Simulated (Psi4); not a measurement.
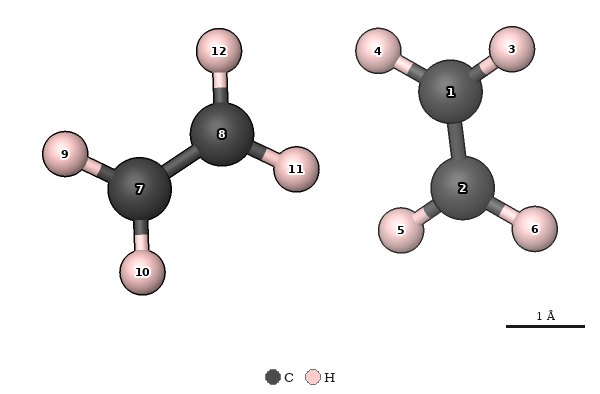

The structure (ball-and-stick view, seen at a tilt; atoms are numbered from 1 in the order of the input). Bond lengths as drawn: C–C 1.32 Å and C–H 1.08 Å.

# Run report: C4H8, interaction calculation (part 1 of 2)

The run: interaction calculation of C4H8. Method and program: PBE/aug-cc-pVDZ, RKS (Psi4 1.11).

The geometry comes from this level: GFN2-xTB.

### Input file (c4h8.py)
```python
import psi4

psi4.set_memory('1600 MB')
psi4.set_num_threads(1)
psi4.core.set_output_file('psi4.out', False)

m = psi4.geometry("""
0 1
C     -1.294380    -0.105490     1.754910
C     -0.971890     1.157350     1.941850
H     -1.146780    -0.851680     2.518660
H     -1.719570    -0.454030     0.828000
H     -1.118730     1.902470     1.176920
H     -0.545400     1.507660     2.867960
--
0 1
C      1.429170    -0.286760    -2.385070
C      0.836320    -0.763620    -1.310820
H      1.298870    -0.735390    -3.356670
H      2.076370     0.573880    -2.345170
H      0.964290    -0.317170    -0.338130
H      0.191730    -1.627220    -1.352420
units angstrom
symmetry c1
no_reorient
no_com
""")

options = {'basis': 'aug-cc-pVDZ', 'reference': 'rks'}
psi4.set_options(options)

energy_value = psi4.energy('pbe', bsse_type='nocp')
print('E =', round(energy_value, 9))
```

Machine: 1 thread of Intel Xeon @ 2.90GHz (Ice Lake), 64 GiB of memory available, shared host.

Run as:
```bash
python c4h8.py
```

### What the program printed
```
Psi4 1.11 release

   => Loading Basis Set <=

    Name: AUG-CC-PVDZ
    Role: ORBITAL
    Keyword: BASIS

         ---------------------------------------------------------
                                   SCF
                              RKS Reference
                        1 Threads,   1525 MiB Core
         ---------------------------------------------------------

  ==> Geometry <==

    Molecular point group: c1
    Full point group: C1

    Geometry (in Bohr), charge = 0, multiplicity = 1:

       Center              X                  Y                   Z               Mass
    ------------   -----------------  -----------------  -----------------  -----------------
         C           -2.446023702270    -0.199347208975     3.316299274827    12.000000000000
         C           -1.836605924071     2.187074531299     3.669564676720    12.000000000000
         H           -2.167100126153    -1.609441946530     4.759577603146     1.007825032230
         H           -3.249516353554    -0.857992352742     1.564693231879     1.007825032230
         H           -2.114093308333     3.595147261900     2.224056471574     1.007825032230
         H           -1.030656628825     2.849064490308     5.419658938768     1.007825032230

  Running in c1 symmetry.

  Rotational constants: A =      0.94049  B =      0.11732  C =      0.10729 [cm^-1]
  Rotational constants: A =  28195.14503  B =   3517.12244  C =   3216.56449 [MHz]
  Nuclear repulsion =   33.660807533977213

  Charge       = 0
  Multiplicity = 1
  Electrons    = 16
  Nalpha       = 8
  Nbeta        = 8

  ==> Algorithm <==

  SCF Algorithm Type is DF.
  DIIS enabled.
  MOM disabled.
  Fractional occupation disabled.
  Guess Type is SAD.
  Energy threshold   = 1.00e-06
  Density threshold  = 1.00e-06
  Integral threshold = 1.00e-12

  ==> Primary Basis <==

  Basis Set: AUG-CC-PVDZ
    Blend: AUG-CC-PVDZ
    Number of shells: 38
    Number of basis functions: 82
    Number of Cartesian functions: 86
    Spherical Harmonics?: true
    Max angular momentum: 2

  ==> DFT Potential <==

   => LibXC <=

    Version 7.1.2

   => Composite Functional: PBE <=

    PBE GGA Exchange-Correlation Functional

    Deriv               =              1
    GGA                 =           TRUE
    Meta                =          FALSE

    Exchange Hybrid     =          FALSE
    MP2 Hybrid          =          FALSE

   => Exchange Functionals <=

    1.0000     XC_GGA_X_PBE

   => Correlation Functionals <=

    1.0000     XC_GGA_C_PBE

   => LibXC Density Thresholds  <==

    XC_GGA_C_PBE:  1.00E-12
    XC_GGA_X_PBE:  1.00E-15

   => Molecular Quadrature <=

    Radial Scheme          =       TREUTLER
    Pruning Scheme         =           NONE
    Nuclear Scheme         =       TREUTLER

    Blocking Scheme        =         OCTREE
    BS radius alpha        =              1
    Pruning alpha          =              1
    Radial Points          =             75
    Spherical Points       =            302
    Total Points           =         131624
    Total Blocks           =           1037
    Max Points             =            256
    Max Functions          =             82
    Weights Tolerance      =       1.00E-15

   => Loading Basis Set <=

    Name: (AUG-CC-PVDZ AUX)
    Role: JKFIT
    Keyword: DF_BASIS_SCF

  ==> Integral Setup <==

  DFHelper Memory: AOs need 0.017 GiB; user supplied 0.804 GiB.
  SCF_SUBTYPE=INCORE selected. In-core MEM_DF algorithm will be used.
  Using in-core AOs.

  ==> MemDFJK: Density-Fitted J/K Matrices <==

    J tasked:                   Yes
    K tasked:                    No
    wK tasked:                   No
    Memory [MiB]:               823
    Algorithm:                 Core
    Schwarz Cutoff:           1E-12
    Mask sparsity (%):       0.0000
    Fitting Condition:        1E-10

   => Auxiliary Basis Set <=

  Basis Set: (AUG-CC-PVDZ AUX)
    Blend: AUG-CC-PVDZ-JKFIT
    Number of shells: 104
    Number of basis functions: 300
    Number of Cartesian functions: 342
    Spherical Harmonics?: true
    Max angular momentum: 3

  Cached 100.0% of DFT collocation blocks in 0.313 [GiB].

  Minimum eigenvalue in the overlap matrix is 9.9029362072E-05.
  Reciprocal condition number of the overlap matrix is 1.0696034782E-05.
    Using symmetric orthogonalization.

  ==> Pre-Iterations <==

  SCF Guess: Superposition of Atomic Densities via on-the-fly atomic UHF (no occupation information).

   -------------------------
    Irrep   Nso     Nmo
   -------------------------
     A         82      82
   -------------------------
    Total      82      82
   -------------------------

  ==> Iterations <==

                           Total Energy        Delta E     RMS |[F,P]|

   @DF-RKS iter SAD:   -77.89828016213568   -7.78983e+01   0.00000e+00
   @DF-RKS iter   1:   -78.08991244829238   -1.91632e-01   9.84781e-03 ADIIS/DIIS
   @DF-RKS iter   2:   -77.46014176118480    6.29771e-01   1.52297e-02 ADIIS/DIIS
   @DF-RKS iter   3:   -78.47544347541449   -1.01530e+00   3.89870e-04 ADIIS/DIIS
   @DF-RKS iter   4:   -78.47605808063676   -6.14605e-04   1.15559e-04 ADIIS/DIIS
   @DF-RKS iter   5:   -78.47610575617330   -4.76755e-05   2.23885e-05 DIIS
   @DF-RKS iter   6:   -78.47610770089231   -1.94472e-06   5.12838e-06 DIIS
   @DF-RKS iter   7:   -78.47610775652774   -5.56354e-08   3.41644e-06 DIIS
   @DF-RKS iter   8:   -78.47610780098134   -4.44536e-08   9.03202e-08 DIIS
  Energy and wave function converged.

  ==> Post-Iterations <==

   Electrons on quadrature grid:
      Ntotal   =   15.9999972954 ; deviation = -2.705e-06

    Orbital Energies [Eh]
    ---------------------

    Doubly Occupied:

       1A     -9.894497     2A     -9.893768     3A     -0.696347
       4A     -0.525244     5A     -0.423184     6A     -0.376889
       7A     -0.311051     8A     -0.249753

    Virtual:

       9A     -0.036079    10A     -0.008340    11A      0.010695
      12A      0.013233    13A      0.048372    14A      0.052319
      15A      0.068264    16A      0.099925    17A      0.103351
      18A      0.108066    19A      0.111761    20A      0.122349
      21A      0.143850    22A      0.147827    23A      0.155563
      24A      0.196703    25A      0.210821    26A      0.281955
      27A      0.283254    28A      0.283960    29A      0.309213
      30A      0.329073    31A      0.349353    32A      0.392833
      33A      0.403973    34A      0.416241    35A      0.424737
      36A      0.452294    37A      0.459718    38A      0.464556
      39A      0.467430    40A      0.472841    41A      0.503167
      42A      0.503515    43A      0.518346    44A      0.559629
      45A      0.579861    46A      0.633102    47A      0.649133
      48A      0.667077    49A      0.679027    50A      0.752453
      51A      0.835201    52A      0.934600    53A      0.966201
      54A      1.035234    55A      1.189231    56A      1.196553
      57A      1.216794    58A      1.229229    59A      1.357665
      60A      1.415713    61A      1.475881    62A      1.500940
      63A      1.535358    64A      1.553497    65A      1.644399
      66A      1.705555    67A      1.748291    68A      1.762198
      69A      1.803919    70A      1.805915    71A      1.823197
      72A      1.823816    73A      2.045850    74A      2.095015
      75A      2.124380    76A      2.288311    77A      2.322089
      78A      2.435687    79A      2.447123    80A      2.499392
      81A      3.036284    82A      3.099264

    Final Occupation by Irrep:
              A
    DOCC [     8 ]
    NA   [     8 ]
    NB   [     8 ]

  @DF-RKS Final Energy:   -78.47610780098134

   => Energetics <=

    Nuclear Repulsion Energy =             33.6608075339772128
    One-Electron Energy =                -170.8088073909145805
    Two-Electron Energy =                  70.8616514773659105
    DFT Exchange-Correlation Energy =     -12.1897594214098852
    Empirical Dispersion Energy =           0.0000000000000000
    VV10 Nonlocal Energy =                  0.0000000000000000
    Total Energy =                        -78.4761078009813389

Computation Completed

Properties will be evaluated at   0.000000,   0.000000,   0.000000 [a0]

Properties computed using the SCF density matrix

 Multipole Moments:

 ------------------------------------------------------------------------------------
     Multipole            Electronic (a.u.)      Nuclear  (a.u.)        Total (a.u.)
 ------------------------------------------------------------------------------------

 L = 1.  Multiply by 2.5417464519 to convert [e a0] to [Debye]
 Dipole X            :         34.2577389          -34.2571442            0.0005948
 Dipole Y            :        -15.9032167           15.9031414           -0.0000753
 Dipole Z            :        -55.8834992           55.8831700           -0.0003292
 Magnitude           :                                                    0.0006840

 ------------------------------------------------------------------------------------

	total time  =          4 seconds =       0.07 minutes

    Psi4 run time: 0:00:03.80

    -----------------------------------------------------------------------
                               Psi4 1.11 release

    h
    h
    h

    -----------------------------------------------------------------------

    Memory:     1.5 GiB
    Threads:    1
                ecpint, einsums, f̶o̶r̶t̶e̶, gauxc, gcp, g̶d̶m̶a̶, geometric, g̶p̶u̶_̶d̶f̶c̶c̶,
                i̶n̶t̶e̶g̶r̶a̶t̶o̶r̶x̶x̶, i̶p̶i̶, libefp, m̶d̶i̶, m̶p̶2̶d̶, m̶r̶c̶c̶, ooo,
                o̶p̶e̶n̶f̶e̶r̶m̶i̶o̶n̶p̶s̶i̶4̶, pcmsolver, p̶s̶i̶4̶f̶o̶c̶k̶c̶i̶, p̶s̶i̶x̶a̶s̶,
                p̶y̶e̶i̶n̶s̶u̶m̶s̶, r̶e̶s̶p̶, s̶i̶m̶i̶n̶t̶, s̶n̶s̶m̶p̶2̶,
                v̶2̶r̶d̶m̶_̶c̶a̶s̶s̶c̶f̶

  ==> Geometry <==

    Molecular point group: c1
    Full point group: C1

    Geometry (in Bohr), charge = 0, multiplicity = 1:

       Center              X                  Y                   Z               Mass
    ------------   -----------------  -----------------  -----------------  -----------------
         C            2.700739886721    -0.541897863736    -4.507129090046    12.000000000000
         C            1.580415753243    -1.443032663922    -2.477090799773    12.000000000000
         H            2.454508572573    -1.389685695400    -6.343186993540     1.007825032230
         H            3.923770635117     1.084476028878    -4.431729017640     1.007825032230
         H            1.822244005518    -0.599364435211    -0.638973094801     1.007825032230
         H            0.362317190034    -3.075000145868    -2.555703406592     1.007825032230

  Running in c1 symmetry.

  Rotational constants: A =      2.14108  B =      0.11044  C =      0.10665 [cm^-1]
  Rotational constants: A =  64187.82725  B =   3310.85295  C =   3197.21378 [MHz]
  Nuclear repulsion =   33.662669715079012

  Charge       = 0
  Multiplicity = 1
  Electrons    = 16
  Nalpha       = 8
  Nbeta        = 8

   => Molecular Quadrature <=

    Radial Scheme          =       TREUTLER
    Pruning Scheme         =           NONE
    Nuclear Scheme         =       TREUTLER

    Blocking Scheme        =         OCTREE
    BS radius alpha        =              1
    Pruning alpha          =              1
    Radial Points          =             75
    Spherical Points       =            302
    Total Points           =         131625
    Total Blocks           =           1035
    Max Points             =            256
    Max Functions          =             82
    Weights Tolerance      =       1.00E-15

   => Auxiliary Basis Set <=

  Basis Set: (AUG-CC-PVDZ AUX)
    Blend: AUG-CC-PVDZ-JKFIT
    Number of shells: 104
    Number of basis functions: 300
    Number of Cartesian functions: 342
    Spherical Harmonics?: true
    Max angular momentum: 3

  Cached 100.0% of DFT collocation blocks in 0.313 [GiB].

  Minimum eigenvalue in the overlap matrix is 9.8827092675E-05.
  Reciprocal condition number of the overlap matrix is 1.0674881006E-05.
    Using symmetric orthogonalization.

  ==> Iterations <==

                           Total Energy        Delta E     RMS |[F,P]|
```

Timing: the Psi4 run behind this (12 atoms in its input) took 28 s on one thread of Intel Xeon Platinum 8375C (Ice Lake). The machine was shared with other jobs, which can slow a run.
